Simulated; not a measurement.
# 8 CH4 in a periodic box: molecular dynamics

Purpose: to see how the packed molecules move, order and perhaps react. The start is relaxed first. Runs: 270 steps of 0.5 fs under a Langevin thermostat at 350 K; 260 steps of 0.5 fs under a Langevin thermostat and barostat at 350 K and 5 GPa. The molecules were packed at random to 0.423 g/cm³.

All numbers below are computed with an electronic-structure code (DFT PBE+D3(BJ), plane waves, PAW, scalar-relativistic, no spin polarisation).

### Step 1. Starting point

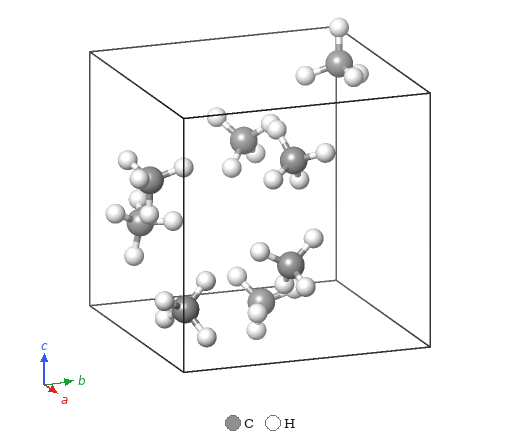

The starting structure, seen slightly off an axis (carbon grey, hydrogen white). Each atom of the cell is drawn once.

The coordinates stand in the first input below.

### Step 2. Preparing the start

The input, input.yaml:

```yaml
accuracy: low
crystal:
  lattice:
    - [7.958114, 0.0, 0.0]
    - [0.0, 7.958114, 0.0]
    - [0.0, 0.0, 7.958114]
  atoms:
    - { symbol: C, position: [0.8883609, 0.0223159, 0.1993914] }
    - { symbol: H, position: [0.9732536, 0.0763181, 0.1065182] }
    - { symbol: H, position: [0.7730051, -0.0181452, 0.1377118] }
    - { symbol: H, position: [0.8587584, 0.1164238, 0.2943432] }
    - { symbol: H, position: [0.9484264, -0.085333, 0.2589924] }
    - { symbol: C, position: [0.143742, 0.9297261, 0.8816758] }
    - { symbol: H, position: [0.1152843, 0.9394844, 1.0152549] }
    - { symbol: H, position: [0.0974109, 0.8101193, 0.8337582] }
    - { symbol: H, position: [0.2792302, 0.9368822, 0.8632325] }
    - { symbol: H, position: [0.0830423, 1.0324183, 0.8144575] }
    - { symbol: C, position: [0.4751186, 0.0356099, 0.5986837] }
    - { symbol: H, position: [0.4983427, 0.1632371, 0.6425056] }
    - { symbol: H, position: [0.5776609, -0.0457859, 0.6387866] }
    - { symbol: H, position: [0.4671674, 0.0350246, 0.461991] }
    - { symbol: H, position: [0.3573034, -0.0100364, 0.6514514] }
    - { symbol: C, position: [0.549754, 0.5902163, 0.6408116] }
    - { symbol: H, position: [0.6383371, 0.6850406, 0.6845129] }
    - { symbol: H, position: [0.4686825, 0.5522901, 0.7444334] }
    - { symbol: H, position: [0.6186279, 0.4813024, 0.5945234] }
    - { symbol: H, position: [0.4733684, 0.6422319, 0.5397767] }
    - { symbol: C, position: [0.3128307, 0.5494436, 0.024374] }
    - { symbol: H, position: [0.328847, 0.6781854, 0.0681629] }
    - { symbol: H, position: [0.230646, 0.4818234, 0.1105228] }
    - { symbol: H, position: [0.4347911, 0.4873943, 0.0194757] }
    - { symbol: H, position: [0.2570388, 0.5503713, -0.1006654] }
    - { symbol: C, position: [0.1131539, 0.5535286, 0.6083558] }
    - { symbol: H, position: [0.1918261, 0.6331876, 0.6871822] }
    - { symbol: H, position: [0.0345907, 0.4742137, 0.6876364] }
    - { symbol: H, position: [0.1925867, 0.474739, 0.5294187] }
    - { symbol: H, position: [0.0336123, 0.6319743, 0.5291861] }
    - { symbol: C, position: [0.735018, 0.5082964, 0.2844991] }
    - { symbol: H, position: [0.7235132, 0.3869636, 0.3469045] }
    - { symbol: H, position: [0.7142323, 0.6085404, 0.375425] }
    - { symbol: H, position: [0.6418193, 0.5172528, 0.184588] }
    - { symbol: H, position: [0.8605071, 0.5204286, 0.2310788] }
    - { symbol: C, position: [0.2058094, 0.0987829, 0.3550505] }
    - { symbol: H, position: [0.2997595, 0.1961769, 0.3759367] }
    - { symbol: H, position: [0.247778, -0.0181943, 0.4125259] }
    - { symbol: H, position: [0.1887078, 0.0799657, 0.2205072] }
    - { symbol: H, position: [0.0869924, 0.1371832, 0.4112321] }
basis:
  ecutwfc: 420.0
kpoints:
  mp_grid: { grid: [1, 1, 1] }
hamiltonian:
  xc: pbe
  dispersion: d3bj
scf:
  occupations: { method: fermi_dirac, width: 0.02 }
  lower_state_search: "off"
relax:
  f_tol: 0.3
  max_steps: 15
  adjacent_minimum: "off"
output:
  write_density: true
  write_potential: true
  elf: true
  volumetric_format: npy
```

Launch:

```sh
dft run input.yaml --threads 1 --pin off --max-ram 3072MiB --backend cpu --events-out ev --progress --plain --runs-dir out
```

Log, cut to the lines that bear on the results:

```text
Warning: RAYON_NUM_THREADS=1 ignored (pool sized by the plan → 1); use --threads N
[...]
Pseudopotentials: kind: paw
Pseudopotential: C, paw, valence charge 4, recommended cutoff 420 eV (normal), C.paw
Pseudopotential: H, paw, valence charge 1, recommended cutoff 420 eV (normal), H.paw
Functional definition: PBE
[...]
Crystal: 40 atoms, lattice volume = 504.000 Å³
Basis set: ecut = 420 eV, 9795 PW (Γ), exchange–correlation on 108×108×108 points (8 copies of the dense FFT grid, shifted against one another)
Bands: 72, of which v1, the nominal top of the filled ones, is band 32 counted from 1 (31 counted from 0)
Symmetry: 1 space group operations
Space group: P1 (ITA 1), of the structure as read, at distance tolerance 8.0e-5 Å
k-points: 1
[...]
SCF iter   1: F=—  HF=-2525.477076 eV  |F-HF|=—  |Δ(HF+E_count)|=         —  Δρ=2.35e-3  dr2=4.68e-2  ethr=1.77e-3  ⟨swp⟩=6.0  Hψ=352  notcnv=0  defer=22
[...]
relax step   1: F+E_penalty+E_count = -2525.48401620 eV  Δ(F+E_penalty+E_count) = +0.000e0 eV  max|allowed force component| = 6.025e-1 eV/Å  Δτ_max = 0.0000 Å  (6 SCF iters, dr2 threshold 1.00e-4 eV, accepted)
[...]
relax step   2: F+E_penalty+E_count = -2525.86955121 eV  Δ(F+E_penalty+E_count) = -3.855e-1 eV  max|allowed force component| = 2.035e-1 eV/Å  Δτ_max = 0.1950 Å  (7 SCF iters, accepted)
[...]
relax step   3: F+E_penalty+E_count = -2526.16504853 eV  Δ(F+E_penalty+E_count) = -2.955e-1 eV  max|allowed force component| = 3.919e-1 eV/Å  Δτ_max = 0.1942 Å  (7 SCF iters, accepted)
[...]
SCF iter   7: F=-2526.375853 eV  HF=-2526.375853 eV  |F-HF|=3.19e-8  |Δ(HF+E_count)|=   5.69e-9  Δρ=3.72e-6  dr2=7.84e-8  ethr=1.56e-10  ⟨swp⟩=9.0  Hψ=316  notcnv=0
```

### Step 3. More of the same log: start relaxed

The log, continued:

```text
SCF 4 converged in 7 iterations: F = -2526.375853 eV  dr2 = 7.84e-8
relax step   4: F+E_penalty+E_count = -2526.37585270 eV  Δ(F+E_penalty+E_count) = -2.108e-1 eV  max|allowed force component| = 1.778e-1 eV/Å  Δτ_max = 0.2000 Å  (7 SCF iters, accepted)
NSCF: frozen V_eff on 1 k-points
the band table was solved once a step of the walk had ended and its energy, with any forces and stress, was formed, with the checks that follow a solve (541 applications of the Hamiltonian). They found nothing against the state; the energy, forces and stress were not computed again (output.eigenvalues in the input reference)
WARN: The input density's exchange-correlation potential varies sharply where the density is thin. Do not read a vacuum level from v_tot or v_xc, or from such a field of the output density. On a cell that repeats whose density bears no net charge and no dipole along the vacuum's axis use v_es (v_loc + v_h of the components); under efield.dipole_correction with no amplitude use v_es + v_field, which holds any external_charges[].barrier, or the levels of the report's work_function block, which leave it out; under a non-zero efield.amplitude the vacuum is tilted and has no level; on a cell that repeats and bears such a dipole with no correction it is tilted too, and efield.dipole_correction with no amplitude gives each side of its ramp a level where efield: is served; in a cell that repeats whose density bears a net charge (total_charge, or a fill off its count) it is curved and has none; of a slab under crystal.periodic whose density bears no net charge use v_es, which has a level on each side, short of where the two are joined; of another it falls or rises all the way out and has none; of a slab beside external_charges read slab_vacuum_level instead, which it has where they leave it neutral. The grid or the basis barely resolves most such structure, and the values can differ between equally converged runs; as a rule a tighter scf.convergence.dr2_threshold does not remove it. Where the density itself ripples (under the LDA too) a higher basis.ecutwfc lessens it. The files hold the spikes' plane waves up to the density's cutoff. Files: v_tot and the like, and their columns of v_z.tsv (output.write_potential); v_xc and the like, and their columns of v_comp_z.tsv (output.write_potential_components); where files of the output density stand in their place, no point of their own thin density is over the threshold below, and this is of outcome.potential() and, of a run that writes arrays (npy), the arrays of these names. Measured: with its Gaussian average of σ = 0.25 Å subtracted twice, the exchange-correlation potential is over 0.1 eV at 2951 of the grid points where the equally averaged density (valence and model cores) is under 1e-3 e/Å³, and 1.95 eV at the most among them, at an averaged density of 3.7e-4 e/Å³. See output.write_potential in the manual, Limitations
SCF converged after 7 iterations
Free energy (F): -2526.375853 eV
Harris-Foulkes:  -2526.375853 eV  (|F-HF|=3.19e-8)
Internal energy: -2526.375853 eV  (E = F + TS)
E sigma→0 (E₀):  -2526.375853 eV
Fermi energy:    -2.581393 eV
--- Per-component energies (eV) ---
  E_band       = -561.324606
  E_kinetic    = 1175.017013
  E_local      = -3230.674665  (includes V_loc(G=0)·N_el)
  E_nonlocal   = 272.178447
  E_hartree    = 1074.977856
  E_xc         = -674.448524
  E_vxc        = -848.877662  (∫ρ·V_xc dr)
  E_paw        = -814.471573  (= ΣΔE_a)
  E_vpaw       = -78.879814  (= ΣTr[D̂ρ^β])
  E_aug_tail   = -0.044261  (compensation charges beyond the density's cutoff)
  E_ewald      = -327.862673
  E_disp       = -1.047472  (pairwise vdW)
  E_smearing   = -0.000000  (= −TS)
  E_closure    = -0.000000  (closes the sum)
  Σ components = -2526.375853   (vs F -2526.375853, Δ=0.00e0)
--- Forces (eV/Å), atoms counted from 1 ---
  atom   1  C      0.12958418    -0.02503355     0.04078740
  atom   2  H     -0.08414389    -0.02851701     0.01204415
  atom   3  H     -0.06572752    -0.02051321     0.01190805
  atom   4  H     -0.08665327    -0.06905373     0.00960079
  atom   5  H     -0.13923605     0.11079318    -0.07181072
  atom   6  C     -0.03676915     0.02534387    -0.09912802
  atom   7  H     -0.03474283     0.01592555     0.07729045
  atom   8  H      0.02341492     0.04888686    -0.01694912
  atom   9  H     -0.02990406    -0.01360145    -0.03869439
  atom  10  H      0.07282053    -0.08822790     0.06908731
  atom  11  C     -0.02841542     0.05064597     0.04583405
  atom  12  H      0.05110967    -0.15780989    -0.04033916
  atom  13  H     -0.06073824     0.10315316     0.01174936
  atom  14  H      0.08334785     0.01956811     0.05372756
  atom  15  H      0.17776083     0.01599340    -0.01808814
  atom  16  C      0.03902202     0.01303590     0.00735879
  atom  17  H     -0.00973864    -0.04277749     0.00086410
  atom  18  H      0.00905718     0.01699523     0.01745178
  atom  19  H      0.00061887     0.01633282     0.02621484
  atom  20  H      0.03240766    -0.01543295     0.03049418
  atom  21  C     -0.00510734    -0.00704145     0.03957545
  atom  22  H     -0.01449069    -0.08023424     0.00555636
  atom  23  H      0.05904153     0.02325130     0.00925548
  atom  24  H     -0.07776313    -0.01379632     0.03816224
  atom  25  H     -0.02181653    -0.00075799     0.01636190
  atom  26  C      0.00598082    -0.00304994     0.00397315
  atom  27  H     -0.00836955    -0.00951529    -0.00979470
  atom  28  H      0.01589225     0.02442304    -0.05454381
  atom  29  H     -0.05450688    -0.00099319    -0.01189959
  atom  30  H     -0.01798820    -0.04084566    -0.02285717
  atom  31  C      0.00522462    -0.03771474     0.00665400
  atom  32  H      0.02827659     0.06048808    -0.03503584
  atom  33  H      0.02728472     0.00597770    -0.02224453
  atom  34  H      0.03276607     0.00203902    -0.01789502
  atom  35  H     -0.01056544    -0.01680573    -0.01220009
  atom  36  C      0.07016223     0.00435968     0.00818198
  atom  37  H     -0.02064632    -0.05794310    -0.00128483
  atom  38  H      0.02296162     0.04586779    -0.01685398
  atom  39  H     -0.02519430     0.06576014    -0.04104638
  atom  40  H     -0.05418953     0.06084532    -0.01150355
  max |Σ_I F_I| component: 3.57e-5 eV/Å
--- Band table (eV) ---
  k-point 0: bands = ["-14.8338", "-14.6244", "-14.5094", "-14.4670", "-14.4444", "-14.4056", "-14.2965", "-14.2220", "-7.6490", "-7.4942", "-7.4495", "-7.3451", "-7.3193", "-7.2136", "-7.1900", "-7.1281", "-7.0640", "-7.0439", "-7.0259", "-6.9650", "-6.8487", "-6.7895", "-6.6824", "-6.6561", "-6.5508", "-6.5073", "-6.4415", "-6.4052", "-6.3451", "-6.3195", "-6.2595", "-6.1657", "1.0027", "2.9474", "3.0198", "3.1772", "3.2858", "3.4530", "3.6300", "3.7214", "3.8420", "4.0915", "4.3422", "4.5069", "4.6217", "4.7600", "4.9075", "5.2043", "5.2172", "5.5599", "5.7082", "5.8117", "5.9398", "6.0077", "6.0768", "6.3063", "6.3541", "6.4981", "6.5809", "6.9460", "7.0356", "7.1454", "7.2746", "7.4705", "7.5721", "7.6302", "7.8042", "7.9849", "8.1582", "8.3276", "8.3751", "8.4731"]
--- Relaxed structure (4 steps of the walk, 4 accepted, 0 SCFs on fresh bases) ---
  F+E_penalty+E_count = -2526.37585270 eV   max|allowed force component| = 1.778e-1 eV/Å
  atoms:
    - { symbol: C, position: [0.8360605129326334, 0.01612186603041705, 0.19761274850553892] }
    - { symbol: H, position: [0.9082652991873715, 0.08973715978608074, 0.10657364998394891] }
    - { symbol: H, position: [0.7240486394673122, -0.03530352619990443, 0.13689354920064406] }
    - { symbol: H, position: [0.8011376262296003, 0.09863556965321893, 0.3019374913631347] }
    - { symbol: H, position: [0.9151606564808384, -0.08675490843528565, 0.24519008611987006] }
    - { symbol: C, position: [0.14205732693880696, 0.9281885994919323, 0.8828691153626224] }
    - { symbol: H, position: [0.11562640318149663, 0.9267959799544636, 1.0171417373039575] }
    - { symbol: H, position: [0.08182141399969985, 0.8188052767816567, 0.8251190741264834] }
    - { symbol: H, position: [0.2781478867411266, 0.9218150328677278, 0.8645068880295891] }
    - { symbol: H, position: [0.09204648699470548, 1.0436860275457174, 0.8257975667907285] }
    - { symbol: C, position: [0.5192331657256632, 0.0410197979063508, 0.6091873079152863] }
    - { symbol: H, position: [0.5195780863439178, 0.1743464968253128, 0.6449320173662175] }
    - { symbol: H, position: [0.620284020791971, -0.026977031478215792, 0.6737033409225753] }
    - { symbol: H, position: [0.5356063077753237, 0.029294755209491513, 0.4730693548854992] }
    - { symbol: H, position: [0.39705137062666973, -0.013038363961317826, 0.6430376599593073] }
    - { symbol: C, position: [0.5640714819807003, 0.5881913792004357, 0.6556250671940245] }
    - { symbol: H, position: [0.6619675736986056, 0.6768963293860589, 0.6941384645189145] }
    - { symbol: H, position: [0.4793155390545395, 0.5646211238809303, 0.760946149541831] }
    - { symbol: H, position: [0.6223486273535839, 0.4703246999239582, 0.6158261284044381] }
    - { symbol: H, position: [0.4928762962646443, 0.6416429933404652, 0.5506882479657571] }
    - { symbol: C, position: [0.30257187943947056, 0.5351683889410995, 0.04768394570830545] }
    - { symbol: H, position: [0.33060076532739424, 0.6653726738873075, 0.0831996264062055] }
    - { symbol: H, position: [0.2257480004353981, 0.47527465812764513, 0.145091458681343] }
    - { symbol: H, position: [0.4203052933606311, 0.4654378320255409, 0.03201866616116691] }
    - { symbol: H, position: [0.23363498301121136, 0.5344727027133545, -0.07118917473895667] }
    - { symbol: C, position: [0.10103067679767493, 0.5461488126160011, 0.5872044294258747] }
    - { symbol: H, position: [0.1850840096597499, 0.6299705214522698, 0.6562492934558888] }
    - { symbol: H, position: [0.0250243771313541, 0.47326140628280394, 0.6761572660299859] }
    - { symbol: H, position: [0.17664131041387032, 0.4607961930018569, 0.5103089474681123] }
    - { symbol: H, position: [0.018503864535469722, 0.6212207743763488, 0.5068587264612933] }
    - { symbol: C, position: [0.7499569863871755, 0.5105640979988905, 0.26702804281872417] }
    - { symbol: H, position: [0.7340158349323801, 0.3930882065134844, 0.33712614274796804] }
    - { symbol: H, position: [0.7347008041840507, 0.6168092358270386, 0.3527881151449801] }
    - { symbol: H, position: [0.6540132967328824, 0.5179169712478032, 0.16884885747554607] }
    - { symbol: H, position: [0.8753777952794508, 0.5141463582981461, 0.21046882923758917] }
    - { symbol: C, position: [0.20901215028278947, 0.1226997629410448, 0.34582083170950495] }
    - { symbol: H, position: [0.3115187030625109, 0.20703409972679246, 0.38201937278303966] }
    - { symbol: H, position: [0.23629780382495633, -0.0051487744864508545, 0.3889224850585068] }
    - { symbol: H, position: [0.19622050568699792, 0.12229888738219424, 0.20916965946557836] }
    - { symbol: H, position: [0.0919735377453708, 0.16501583341733342, 0.4036380330389747] }
```

It took 15 s on 1 thread of Arm Neoverse V1, shared host; peak memory 0.44 GiB.

Relaxation path:

| step | energy from step 1 (eV/cell) | largest force component (eV/Å) |
| --- | --- | --- |
| 1 | 0.0000 | 0.6025 |
| 2 | -0.3855 | 0.2035 |
| 3 | -0.6810 | 0.3919 |
| 4 | -0.8918 | 0.1778 |

Step 1 is the start.

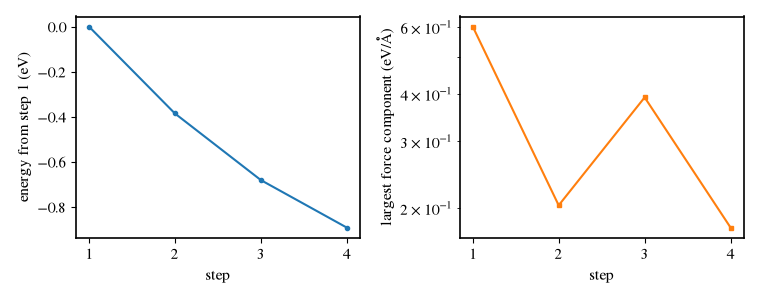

How energy and force went from step to step.

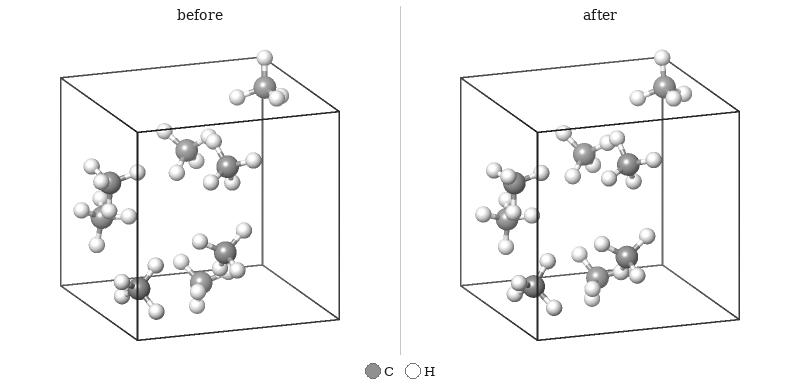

The structure before (left) and after (right), drawn at the same scale. Each atom of the cell is drawn once.

Largest move: H14, 0.55 Å.

### Step 4. Run 1

270 steps of 0.5 fs under a Langevin thermostat at 350 K, from the relaxed start.

The input, input.yaml:

```yaml
accuracy: low
crystal:
  lattice:
    - [7.958114, 0.0, 0.0]
    - [0.0, 7.958114, 0.0]
    - [0.0, 0.0, 7.958114]
  atoms:
    - { symbol: C, position: [0.83606051, 0.01612187, 0.19761275] }
    - { symbol: H, position: [0.9082653, 0.08973716, 0.10657365] }
    - { symbol: H, position: [0.72404864, -0.03530353, 0.13689355] }
    - { symbol: H, position: [0.80113763, 0.09863557, 0.30193749] }
    - { symbol: H, position: [0.91516066, -0.08675491, 0.24519009] }
    - { symbol: C, position: [0.14205733, 0.9281886, 0.88286912] }
    - { symbol: H, position: [0.1156264, 0.92679598, 1.01714174] }
    - { symbol: H, position: [0.08182141, 0.81880528, 0.82511907] }
    - { symbol: H, position: [0.27814789, 0.92181503, 0.86450689] }
    - { symbol: H, position: [0.09204649, 1.04368603, 0.82579757] }
    - { symbol: C, position: [0.51923317, 0.0410198, 0.60918731] }
    - { symbol: H, position: [0.51957809, 0.1743465, 0.64493202] }
    - { symbol: H, position: [0.62028402, -0.02697703, 0.67370334] }
    - { symbol: H, position: [0.53560631, 0.02929476, 0.47306935] }
    - { symbol: H, position: [0.39705137, -0.01303836, 0.64303766] }
    - { symbol: C, position: [0.56407148, 0.58819138, 0.65562507] }
    - { symbol: H, position: [0.66196757, 0.67689633, 0.69413846] }
    - { symbol: H, position: [0.47931554, 0.56462112, 0.76094615] }
    - { symbol: H, position: [0.62234863, 0.4703247, 0.61582613] }
    - { symbol: H, position: [0.4928763, 0.64164299, 0.55068825] }
    - { symbol: C, position: [0.30257188, 0.53516839, 0.04768395] }
    - { symbol: H, position: [0.33060077, 0.66537267, 0.08319963] }
    - { symbol: H, position: [0.225748, 0.47527466, 0.14509146] }
    - { symbol: H, position: [0.42030529, 0.46543783, 0.03201867] }
    - { symbol: H, position: [0.23363498, 0.5344727, -0.07118917] }
    - { symbol: C, position: [0.10103068, 0.54614881, 0.58720443] }
    - { symbol: H, position: [0.18508401, 0.62997052, 0.65624929] }
    - { symbol: H, position: [0.02502438, 0.47326141, 0.67615727] }
    - { symbol: H, position: [0.17664131, 0.46079619, 0.51030895] }
    - { symbol: H, position: [0.01850386, 0.62122077, 0.50685873] }
    - { symbol: C, position: [0.74995699, 0.5105641, 0.26702804] }
    - { symbol: H, position: [0.73401583, 0.39308821, 0.33712614] }
    - { symbol: H, position: [0.7347008, 0.61680924, 0.35278812] }
    - { symbol: H, position: [0.6540133, 0.51791697, 0.16884886] }
    - { symbol: H, position: [0.8753778, 0.51414636, 0.21046883] }
    - { symbol: C, position: [0.20901215, 0.12269976, 0.34582083] }
    - { symbol: H, position: [0.3115187, 0.2070341, 0.38201937] }
    - { symbol: H, position: [0.2362978, -0.00514877, 0.38892249] }
    - { symbol: H, position: [0.19622051, 0.12229889, 0.20916966] }
    - { symbol: H, position: [0.09197354, 0.16501583, 0.40363803] }
basis:
  ecutwfc: 420.0
kpoints:
  mp_grid: { grid: [1, 1, 1] }
hamiltonian:
  xc: pbe
  dispersion: d3bj
scf:
  occupations: { method: fermi_dirac, width: 0.02 }
  lower_state_search: "off"
md:
  timestep: 0.5
  n_steps: 270
  ensemble: nvt_langevin
  temperature: 350.0
  initial_velocities: maxwell_boltzmann
  seed: 883397
  friction: 0.02
```

Launch:

```sh
dft run input.yaml --threads 1 --pin off --max-ram 3072MiB --backend cpu --events-out ev --progress --plain --runs-dir out
```

Log, cut to the lines that bear on the results:

```text
Warning: md: disabling space-group detection — thermal motion breaks the input geometry's symmetry, so no spatial operation reduces the k-mesh or symmetrises the density; time reversal is kept, so that k and −k are solved as one point where they differ and the mesh holds both, and exact [...]
Warning: RAYON_NUM_THREADS=1 ignored (pool sized by the plan → 1); use --threads N
[...]
[... 4 set-up lines as earlier in the session ...]
[...]
Bands: 72, of which v1, the nominal top of the filled ones, is band 32 counted from 1 (31 counted from 0)
[... 1 set-up line as earlier in the session ...]
k-points: 1
[...]
SCF iter   1: F=—  HF=-2526.363615 eV  |F-HF|=—  |Δ(HF+E_count)|=         —  Δρ=1.95e-3  dr2=3.39e-2  ethr=1.77e-3  ⟨swp⟩=6.0  Hψ=353  notcnv=0  defer=21
[...]
md step     0: t =     0.00 fs  T =   341.3 K  F+E_penalty+E_count = -2526.37585271 eV  E_kin = 1.764399 eV  (8 SCF iters)
[...]
md step     1: t =     0.50 fs  T =   333.7 K  F+E_penalty+E_count = -2526.31044290 eV  E_kin = 1.725151 eV  (7 SCF iters)
[...]
SCF iter   7: F=-2526.149315 eV  HF=-2526.149315 eV  |F-HF|=2.94e-10  |Δ(HF+E_count)|=   1.32e-8  Δρ=6.93e-7  dr2=2.47e-9  ethr=6.25e-11  ⟨swp⟩=4.0  Hψ=164  notcnv=0
[...]
[...]
```

(Part 1 of 3 ends here.)
